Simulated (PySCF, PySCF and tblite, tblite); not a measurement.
# C4H6BFO2: a path driven as rotation about a bond, and NMR exchange

How fast is rotation about a bond in C4H6BFO2 (`C#CBOCOCF`), and when do the exchanging lines merge?

Computed with tblite 0.8.0 (tight binding) and PySCF 2.14.0 (DFT, with response routines of our own); each step states its level. Atoms count from 0 throughout.

## (1) The molecule as given

14 atoms, charge 0, multiplicity 1; geometry from: force field or distance geometry start.

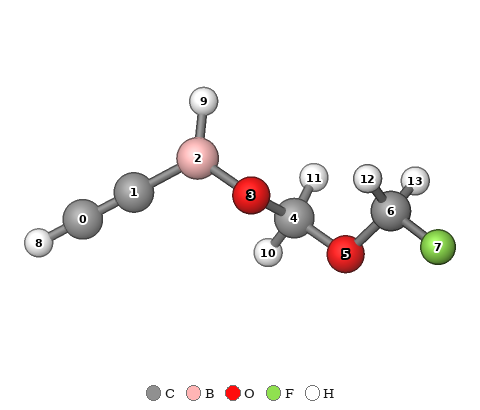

The starting geometry (carbon grey, boron pink, oxygen red, fluorine green, hydrogen white), atoms numbered.

## (2) GFN2-xTB relaxation, start minimum

The job: settings as JSON, then the geometry in Å.

```
{"job": {"xc": "GFN2-xTB", "basis": "xTB", "kind": "relax"}, "charge": 0, "multiplicity": 1}
C      3.815100    -0.531900    -0.005800
C      2.761700     0.063000     0.146200
B      1.450500     0.801600     0.364200
O      0.255000     0.447500    -0.442100
C     -0.513600    -0.499100     0.298600
O     -1.657400    -0.857400    -0.464500
C     -2.614900     0.176300    -0.405700
F     -3.675800    -0.162000    -1.207400
H      4.724600    -1.048200    -0.145100
H      1.389500     1.722100     1.107400
H      0.072100    -1.433100     0.449500
H     -0.807500    -0.114600     1.303300
H     -2.206000     1.139900    -0.758500
H     -2.994000     0.295200     0.632700
```

Launch:

```sh
> OMP_NUM_THREADS=1 python ens_run.py task.json out
```

The driver reads the study from task.json and runs its stages one after another.

The log of the run:

```text
step      E/eV     max force
  0    -697.73776    2.628
  1    -697.86909    2.610
  2    -697.88699    2.671
  3    -697.98061    0.369
  4    -697.99210    0.289
  5    -698.00596    0.286
  6    -698.01192    0.297
  7    -698.02311    0.310
  8    -698.03264    0.321
  9    -698.04408    0.401
 10    -698.05513    0.381
 11    -698.06857    0.301
 12    -698.08365    0.366
 13    -698.10105    0.385
 14    -698.12202    0.418
 15    -698.15025    0.535
 16    -698.19000    0.853
 17    -698.24259    0.980
 18    -698.31725    1.018
 19    -698.31777    1.334
 20    -698.43516    0.682
 21    -698.47575    0.555
 22    -698.57133    0.543
 23    -698.61859    0.563
 24    -698.66057    0.457
 25    -698.68752    0.400
 26    -698.71150    0.397
 27    -698.73120    0.322
 28    -698.74719    0.320
 29    -698.75553    0.230
 30    -698.76229    0.197
 31    -698.76648    0.157
 32    -698.76954    0.163
 33    -698.77209    0.135
 34    -698.77478    0.135
 35    -698.77789    0.190
 36    -698.78175    0.185
 37    -698.78683    0.193
 38    -698.79384    0.238
 39    -698.80279    0.302
 40    -698.81187    0.306
 41    -698.81928    0.231
 42    -698.82454    0.145
 43    -698.82817    0.158
 44    -698.83086    0.125
 45    -698.83292    0.110
 46    -698.83495    0.105
 47    -698.83733    0.110
 48    -698.84014    0.168
 49    -698.84265    0.202
 50    -698.84542    0.162
 51    -698.84780    0.112
 52    -698.85008    0.094
 53    -698.85111    0.093
 54    -698.85202    0.068
 55    -698.85274    0.062
 56    -698.85347    0.063
 57    -698.85419    0.077
 58    -698.85479    0.075
 59    -698.85539    0.062
 60    -698.85604    0.062
 61    -698.85667    0.083
 62    -698.85727    0.098
 63    -698.85793    0.104
 64    -698.85870    0.070
 65    -698.85948    0.094
 66    -698.86010    0.140
 67    -698.86053    0.051
 68    -698.86110    0.075
 69    -698.86182    0.089
 70    -698.86347    0.147
 71    -698.86574    0.189
 72    -698.86862    0.180
 73    -698.87297    0.205
 74    -698.87920    0.208
 75    -698.88669    0.274
 76    -698.89325    0.228
 77    -698.86869    0.939
 78    -698.89966    0.152
 79    -698.90356    0.138
 80    -698.90604    0.656
 81    -698.91746    0.156
 82    -698.92284    0.167
 83    -698.91689    0.793
 84    -698.93227    0.145
 85    -698.93573    0.135
 86    -698.93731    0.584
 87    -698.94308    0.168
 88    -698.94550    0.155
 89    -698.95158    0.280
 90    -698.95432    0.140
 91    -698.95610    0.095
 92    -698.95882    0.117
 93    -698.96065    0.146
 94    -698.96182    0.102
 95    -698.96288    0.096
 96    -698.96363    0.106
 97    -698.96437    0.079
 98    -698.96514    0.092
 99    -698.96597    0.070
100    -698.96714    0.086
101    -698.96860    0.107
102    -698.97040    0.119
103    -698.97246    0.117
104    -698.97475    0.148
105    -698.97678    0.140
106    -698.97912    0.161
107    -698.98157    0.131
108    -698.98490    0.199
109    -698.98695    0.216
110    -698.99004    0.274
111    -698.99302    0.193
112    -698.99686    0.199
113    -699.00166    0.161
114    -699.00659    0.298
115    -699.01068    0.246
116    -699.01572    0.190
117    -699.01894    0.228
118    -699.02179    0.336
119    -699.02338    0.205
120    -699.02554    0.123
121    -699.02698    0.115
122    -699.02809    0.115
123    -699.02892    0.080
124    -699.02988    0.077
125    -699.03099    0.085
126    -699.03201    0.072
127    -699.03248    0.106
128    -699.03299    0.067
129    -699.03325    0.025
130    -699.03343    0.023
131    -699.03351    0.026
132    -699.03356    0.021
133    -699.03359    0.014
134    -699.03361    0.012
135    -699.03362    0.006
136    -699.03363    0.004
137    -699.03363    0.004
138    -699.03363    0.003
```

The energy fell by 1.296 eV, and the atoms moved 0.83 Å (root mean square).

## (3) Relaxed scan, rotation

The job: settings as JSON, then the geometry in Å.

```
{"job": {"xc": "GFN2-xTB", "basis": "xTB", "coordinate": [["t", [1, 2, 3, 4], 0.5], ["t", [9, 2, 3, 4], 0.5]], "kind": "drive"}, "charge": 0, "multiplicity": 1}
C      3.382872    -0.639176    -0.109417
C      2.495716     0.082028     0.267318
B      1.369695     0.993331     0.741152
O      0.080973     0.636291     0.750915
C     -0.415422    -0.584612     0.295149
O     -1.231247    -0.397215    -0.835576
C     -2.408228     0.267772    -0.589976
F     -3.286548    -0.536388     0.100590
H      4.169262    -1.257427    -0.436057
H      1.591027     2.072053     1.144340
H      0.387058    -1.256560    -0.032595
H     -0.992124    -1.045898     1.111979
H     -2.869696     0.493343    -1.556401
H     -2.274016     1.171986     0.021318
```

The log of the run:

```text
point  coordinate     E/eV
  0    102.600     -699.00048
  1    117.100     -698.90554
  2    131.700     -698.75514
  3    146.700     -698.57603
  4    162.400     -698.42871
  5    178.300     -698.41583
  6    194.400     -698.44879
  7    208.600     -698.55533
  8    224.500     -698.69512
  9    239.300     -698.82961
 10    254.000     -698.93048
 11    268.400     -698.97805
```

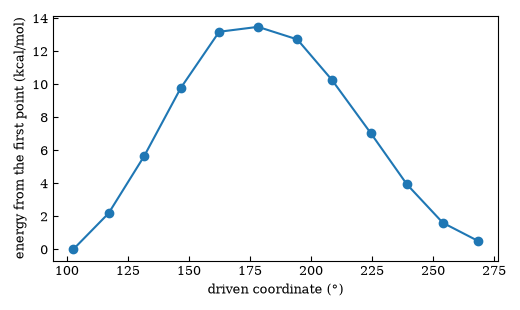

Energy along the scan.

## (4) Nudged elastic band, leg 1

The job, as its differences from that of step 3:

```diff
@@ -1,2 +1,2 @@
-{"job": {"xc": "GFN2-xTB", "basis": "xTB", "coordinate": [["t", [1, 2, 3, 4], 0.5], ["t", [9, 2, 3, 4], 0.5]], "kind": "drive"}, "charge": 0, "multiplicity": 1}
+{"job": {"xc": "GFN2-xTB", "basis": "xTB", "kind": "neb"}, "charge": 0, "multiplicity": 1}
 C      3.382872    -0.639176    -0.109417
```

The log of the run:

```text
image   E - E0 / eV
  0       0.0000
  1       0.1006
  2       0.5695
  3       0.2210
  4       0.1742
  5       0.0886
  6       0.0517
```

The run did not converge, so its numbers are no properties of the molecule.

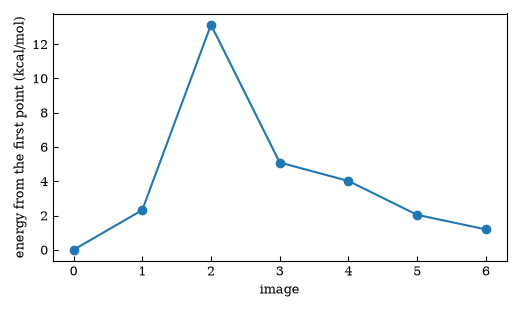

Energy along the band.

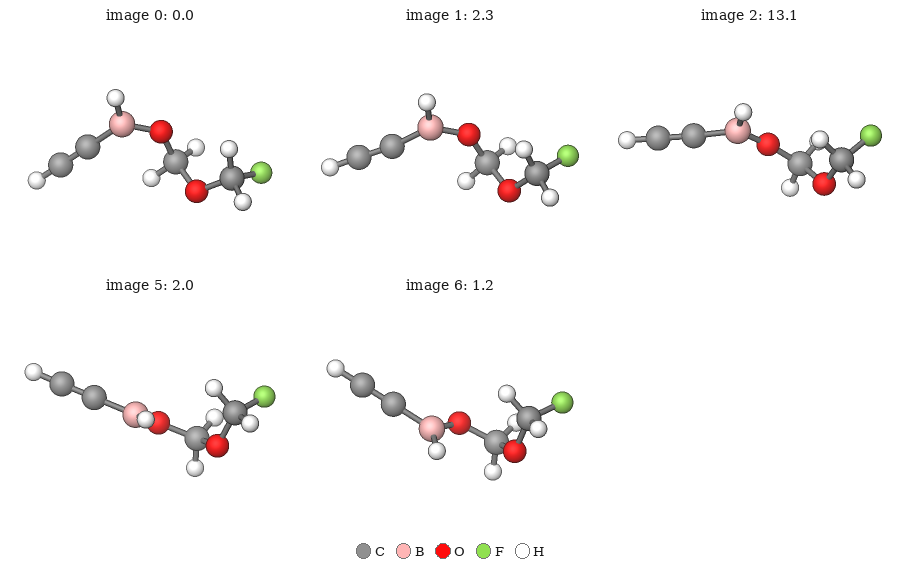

Images along the band, with energies in kcal/mol.

## (5) Saddle search, leg 1

The job: settings as JSON, then the geometry in Å.

```
{"job": {"xc": "GFN2-xTB", "basis": "xTB", "kind": "saddle"}, "charge": 0, "multiplicity": 1}
C      3.835421    -0.074464    -0.218970
C      2.709767     0.207890     0.101580
B      1.289139     0.625337     0.502951
O      0.271217    -0.191099     0.400764
C     -0.777807    -1.057196     0.341671
O     -1.641932    -0.735211    -0.725073
C     -2.265503     0.485115    -0.627072
F     -3.261984     0.448059     0.320845
H      4.822641    -0.304283    -0.503409
H      1.121289     1.733635     0.901134
H     -0.447654    -2.086746     0.125353
H     -1.326395    -1.035201     1.302736
H     -2.744234     0.686256    -1.590522
H     -1.583964     1.297907    -0.331989
```

The log of the run:

```text
step      E/eV     max force
  0    -698.41583   0.1501
  1    -698.42161   0.1319
  2    -698.42753   0.2045
  3    -698.44691   0.3292
  4    -698.48787   0.3993
  5    -698.52187   0.5100
  6    -698.57106   0.3235
  7    -698.61138   0.3053
  8    -698.64634   0.2464
  9    -698.64888   0.5347
 10    -698.63817   0.3016
 11    -698.64501   0.1643
 12    -698.65090   0.1359
 13    -698.66103   0.1628
 14    -698.66730   0.2025
 15    -698.67028   0.2080
 16    -698.68522   0.1543
 17    -698.70592   0.1630
 18    -698.72619   0.1907
 19    -698.74548   0.2447
 20    -698.76438   0.2472
 21    -698.78140   0.1895
 22    -698.79496   0.2499
 23    -698.80685   0.2291
 24    -698.81647   0.2964
 25    -698.82463   0.1351
 26    -698.83085   0.1930
 27    -698.83629   0.3134
 28    -698.83973   0.1300
 29    -698.84112   0.3828
 30    -698.84082   0.0474
 31    -698.84187   0.0557
 32    -698.84247   0.0211
 33    -698.84331   0.0223
 34    -698.84423   0.0277
 35    -698.84523   0.0502
 36    -698.84621   0.0242
 37    -698.84709   0.0654
 38    -698.84666   0.0078
 39    -698.84718   0.0210
 40    -698.84754   0.0244
 41    -698.84770   0.0163
 42    -698.84770   0.0014
lowest wavenumbers (cm-1): -104.5 33.6 96.5 114.3 163.1 264.1
```

Point group C1; 1 imaginary mode, 104i cm⁻¹, carried by O5, F7, C4, H11. It was not shown to link both ends.

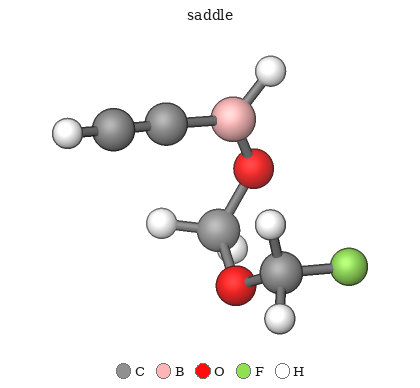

The saddle point.

## (6) Saddle search, leg 1

The job: settings as JSON, then the geometry in Å.

```
{"job": {"xc": "GFN2-xTB", "basis": "xTB", "kind": "saddle"}, "charge": 0, "multiplicity": 1}
C      3.910876    -0.050059     0.100298
C      2.726224     0.147474     0.189398
B      1.257090     0.575475     0.277218
O      0.271780    -0.285483     0.329033
C     -0.785709    -1.119655     0.159221
O     -1.710266    -0.641064    -0.799313
C     -2.294597     0.565148    -0.500082
F     -3.152253     0.445064     0.568668
H      4.945393    -0.229707     0.027755
H      1.048895     1.745570     0.346078
H     -0.471983    -2.097236    -0.241699
H     -1.288298    -1.258427     1.133302
H     -2.893545     0.863937    -1.366131
H     -1.563607     1.338963    -0.223744
```

The log of the run:

```text
step      E/eV     max force
  0    -698.46409   0.0800
  1    -698.47751   0.1302
  2    -698.48653   0.1512
  3    -698.49490   0.1214
  4    -698.50158   0.1261
  5    -698.50718   0.3083
  6    -698.50481   0.0558
  7    -698.50787   0.0517
  8    -698.51154   0.0779
  9    -698.51495   0.0843
 10    -698.51781   0.0782
 11    -698.52087   0.1055
 12    -698.52279   0.1232
 13    -698.52423   0.1355
 14    -698.52319   0.2576
 15    -698.52497   0.0453
 16    -698.52559   0.0303
 17    -698.52595   0.0890
 18    -698.52585   0.0088
 19    -698.52607   0.0239
 20    -698.52596   0.0037
lowest wavenumbers (cm-1): -250.1 22.3 59.2 103.9 132.4 152.0
```

Point group C1; 1 imaginary mode, 250i cm⁻¹, carried by O3. Steps downhill from it reached both ends.

At the saddle the angle B2–O3–C4 (171°) is nearly straight.

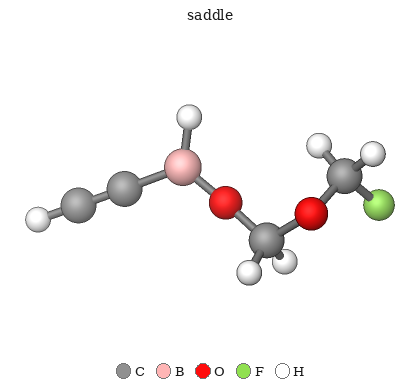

The saddle point.

## (7) Shieldings, start: PBE/pcSseg-1

The job: settings as JSON, then the geometry in Å.

```
{"job": {"kind": "nmr", "xc": "PBE", "basis": "pcSseg-1", "pop": false}, "charge": 0, "multiplicity": 1}
C      3.382872    -0.639176    -0.109417
C      2.495716     0.082028     0.267318
B      1.369695     0.993331     0.741152
O      0.080973     0.636291     0.750915
C     -0.415422    -0.584612     0.295149
O     -1.231247    -0.397215    -0.835576
C     -2.408228     0.267772    -0.589976
F     -3.286548    -0.536388     0.100590
H      4.169262    -1.257427    -0.436057
H      1.591027     2.072053     1.144340
H      0.387058    -1.256560    -0.032595
H     -0.992124    -1.045898     1.111979
H     -2.869696     0.493343    -1.556401
H     -2.274016     1.171986     0.021318
```

The log of the run:

```text
coarse grid: 12408 points
cycle   1  E = -430.3411387902  dE =  1.018e+00  |g| = 9.574e-01  |ddm| = 3.344e+00
cycle   2  E = -429.9078273996  dE =  4.333e-01  |g| = 1.791e+00  |ddm| = 1.858e+00
cycle   3  E = -430.4736976198  dE = -5.659e-01  |g| = 3.639e-01  |ddm| = 1.362e+00
cycle   4  E = -430.4998040973  dE = -2.611e-02  |g| = 1.661e-01  |ddm| = 3.536e-01
cycle   5  E = -430.5048410099  dE = -5.037e-03  |g| = 8.500e-02  |ddm| = 1.477e-01
cycle   6  E = -430.5065410113  dE = -1.700e-03  |g| = 2.367e-02  |ddm| = 6.667e-02
cycle   7  E = -430.5066385777  dE = -9.757e-05  |g| = 7.294e-03  |ddm| = 1.798e-02
cycle   8  E = -430.5066485700  dE = -9.992e-06  |g| = 2.068e-03  |ddm| = 6.299e-03
final grid: 122296 points
cycle   9  E = -430.6079221845  dE = -1.391e-05  |g| = 2.267e-02  |ddm| = 3.738e-02
cycle  10  E = -430.6076288734  dE =  2.933e-04  |g| = 4.591e-02  |ddm| = 3.958e-02
cycle  11  E = -430.6080058456  dE = -3.770e-04  |g| = 6.618e-03  |ddm| = 2.876e-02
cycle  12  E = -430.6080156811  dE = -9.836e-06  |g| = 2.076e-03  |ddm| = 5.379e-03
cycle  13  E = -430.6080166783  dE = -9.971e-07  |g| = 5.895e-04  |ddm| = 1.652e-03
cycle  14  E = -430.6080167457  dE = -6.744e-08  |g| = 2.248e-04  |ddm| = 4.523e-04
cycle  15  E = -430.6080167554  dE = -9.730e-09  |g| = 4.972e-05  |ddm| = 1.696e-04
cycle  16  E = -430.6080167559  dE = -4.542e-10  |g| = 1.612e-05  |ddm| = 4.212e-05
converged SCF energy = -430.6080167559

GIAO shielding tensors (ppm)
atom      isotropic    diamagn.    paramagn.     s11        s22        s33       span
  0 C       76.474     259.281    -182.807      9.084     14.054    206.284    197.201
  1 C       91.590     258.006    -166.416     -4.561     -3.748    283.080    287.641
  2 B       62.375     196.646    -134.271     37.175     51.308     98.641     61.466
  3 O       86.889     394.861    -307.972   -105.986     13.680    352.972    458.958
  4 C       87.798     245.301    -157.503     61.747     88.458    113.190     51.443
  5 O      186.314     396.609    -210.296    126.236    160.396    272.309    146.073
  6 C       76.366     241.361    -164.995     45.464     73.764    109.870     64.406
  7 F      344.996     471.062    -126.066    231.353    365.519    438.117    206.765
  8 H       28.922      33.596      -4.674     24.992     25.510     36.265     11.273
  9 H       26.761      28.914      -2.153     24.360     26.947     28.977      4.617
 10 H       25.428      31.449      -6.021     21.160     25.576     29.548      8.388
 11 H       25.639      29.496      -3.857     21.679     26.728     28.510      6.831
 12 H       25.813      27.189      -1.376     21.231     26.242     29.964      8.733
 13 H       25.257      28.859      -3.602     20.814     26.792     28.165      7.351
```

Run time: 22 s. Hardware: 1 thread of Arm Neoverse V2, shared host; peak memory 0.58 GiB.

This run: HOMO -7.12 eV, LUMO -2.40 eV; dipole 1.21 D.

## (8) Shieldings, saddle of leg 1: PBE/pcSseg-1

The job: settings as JSON, then the geometry in Å.

```
{"job": {"kind": "nmr", "xc": "PBE", "basis": "pcSseg-1", "pop": false}, "charge": 0, "multiplicity": 1}
C      3.875950    -0.161827     0.541691
C      2.769984     0.187926     0.221152
B      1.369429     0.648435    -0.199951
O      0.333859    -0.138381    -0.046306
C     -0.689558    -1.019293    -0.082359
O     -1.808574    -0.525542    -0.805686
C     -2.447004     0.539575    -0.222913
F     -3.135077     0.141057     0.901673
H      4.845574    -0.461853     0.820471
H      1.231981     1.747909    -0.626796
H     -0.407924    -1.936910    -0.619263
H     -0.995903    -1.269278     0.948259
H     -3.185993     0.917208    -0.936268
H     -1.756746     1.330975     0.106295
```

The log of the run:

```text
coarse grid: 12408 points
cycle   1  E = -430.3107057919  dE =  1.078e+00  |g| = 9.856e-01  |ddm| = 3.341e+00
cycle   2  E = -429.8909646607  dE =  4.197e-01  |g| = 1.791e+00  |ddm| = 1.946e+00
cycle   3  E = -430.4510050162  dE = -5.600e-01  |g| = 3.623e-01  |ddm| = 1.444e+00
cycle   4  E = -430.4775120162  dE = -2.651e-02  |g| = 1.717e-01  |ddm| = 3.635e-01
cycle   5  E = -430.4834329893  dE = -5.921e-03  |g| = 7.741e-02  |ddm| = 1.468e-01
cycle   6  E = -430.4848250691  dE = -1.392e-03  |g| = 2.124e-02  |ddm| = 6.254e-02
cycle   7  E = -430.4849004396  dE = -7.537e-05  |g| = 7.552e-03  |ddm| = 1.696e-02
cycle   8  E = -430.4849110100  dE = -1.057e-05  |g| = 1.903e-03  |ddm| = 6.182e-03
cycle   9  E = -430.4849117311  dE = -7.211e-07  |g| = 6.779e-04  |ddm| = 1.691e-03
final grid: 122296 points
cycle  10  E = -430.5866456278  dE = -3.120e-05  |g| = 2.117e-02  |ddm| = 3.588e-02
cycle  11  E = -430.5864468242  dE =  1.988e-04  |g| = 3.980e-02  |ddm| = 3.381e-02
cycle  12  E = -430.5867237458  dE = -2.769e-04  |g| = 4.378e-03  |ddm| = 2.343e-02
cycle  13  E = -430.5867276864  dE = -3.941e-06  |g| = 1.579e-03  |ddm| = 4.244e-03
cycle  14  E = -430.5867281517  dE = -4.653e-07  |g| = 6.646e-04  |ddm| = 1.350e-03
cycle  15  E = -430.5867282533  dE = -1.016e-07  |g| = 2.343e-04  |ddm| = 5.354e-04
cycle  16  E = -430.5867282652  dE = -1.187e-08  |g| = 4.235e-05  |ddm| = 1.597e-04
cycle  17  E = -430.5867282655  dE = -3.329e-10  |g| = 1.509e-05  |ddm| = 3.795e-05
converged SCF energy = -430.5867282655

GIAO shielding tensors (ppm)
atom      isotropic    diamagn.    paramagn.     s11        s22        s33       span
  0 C       83.965     259.555    -175.591     11.594     25.935    214.364    202.770
  1 C       87.294     255.614    -168.320    -11.805     -9.048    282.735    294.540
  2 B       70.263     197.863    -127.601     37.856     68.519    104.413     66.557
  3 O      108.811     398.593    -289.782    -63.151     69.610    319.974    383.125
  4 C       90.634     243.135    -152.501     62.091     96.879    112.932     50.841
  5 O      183.269     395.008    -211.739    129.174    161.666    258.966    129.792
  6 C       77.167     243.051    -165.884     45.304     74.215    111.981     66.677
  7 F      343.707     471.436    -127.729    231.143    365.824    434.155    203.012
  8 H       29.276      33.689      -4.413     25.298     25.551     36.979     11.681
  9 H       26.570      30.127      -3.557     23.606     27.012     29.091      5.486
 10 H       25.528      27.856      -2.328     20.389     26.622     29.573      9.184
 11 H       25.079      28.982      -3.902     20.464     26.582     28.193      7.729
 12 H       25.757      26.628      -0.871     21.262     25.994     30.016      8.755
 13 H       25.394      30.208      -4.814     21.237     26.655     28.290      7.053
```

Run time: 28 s. Hardware: 1 thread of Arm Neoverse V2, shared host; peak memory 0.61 GiB.

Key values: HOMO -6.93 eV, LUMO -2.24 eV; dipole 0.88 D.

Orbitals, density, ELF and potential are computed afterwards from the orbital file.

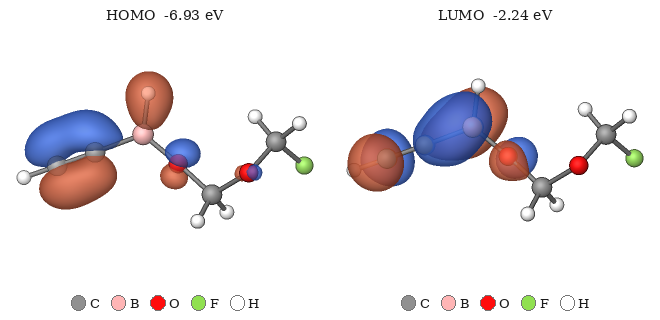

PBE/pcSseg-1 orbitals near the gap, drawn at the value that encloses 70 % of each; the two colours are the two signs.

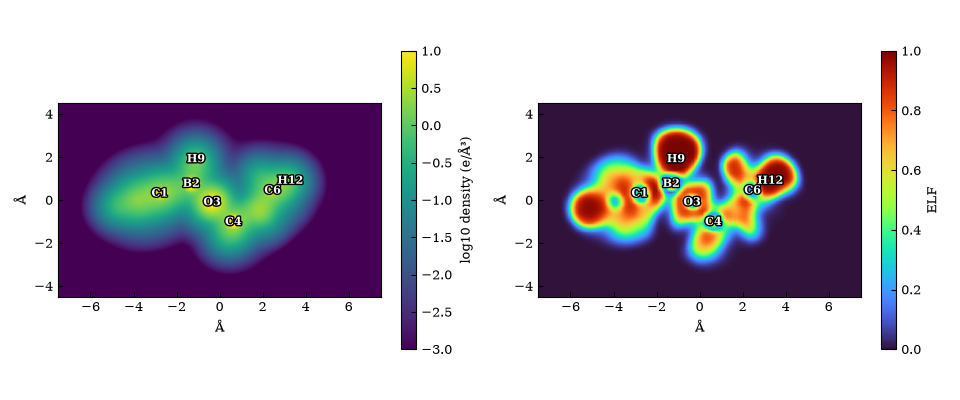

Density (left) and ELF (right) in a plane through or near 7 of the atoms.

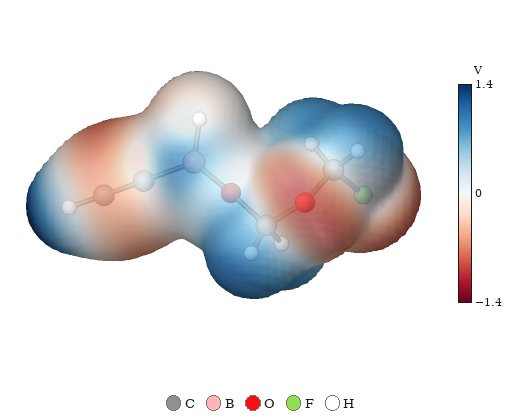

The potential that a unit positive charge feels on the 0.002 e/bohr³ surface, from -0.90 V near O5 to 1.40 V near H8.

[end of part 1 of 2]
